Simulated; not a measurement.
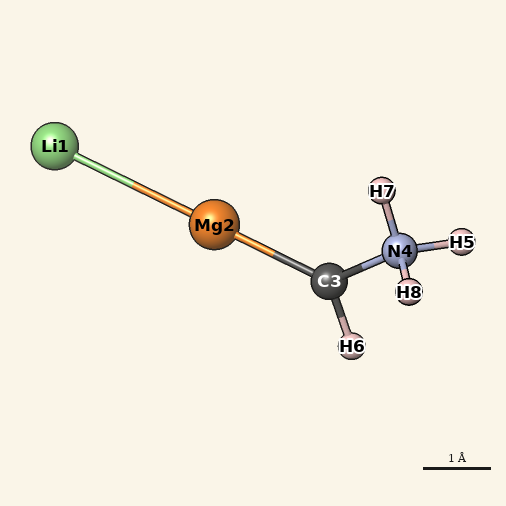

Atoms carry their numbers in the input. The computed structure is the end point of a PBE0-D4/def2-TZVP optimisation. No frequency run is at hand to confirm it as a minimum.

What is the geometry at C3?

Answer. C3 has 3 neighbours (Mg2 at 2.01, N4 at 1.50, H6 at 1.09 Å); the arrangement is trigonal planar.

Describe the coordination of atom 4.

Answer. N4 has 4 neighbours (C3 at 1.50, H5 at 1.03, H7 at 1.02, H8 at 1.03 Å); the arrangement is tetrahedral.

How are the neighbours of atom 2 arranged?

Answer. Mg2 has 2 neighbours (Li1 at 2.79, C3 at 2.01 Å); the arrangement is linear.

Timing: the PBE0-D4/def2-TZVP run behind this (8 atoms in its input) took 29 s (wall time) on 2 threads of Arm Neoverse N1. The host was shared, and the program was a development build.
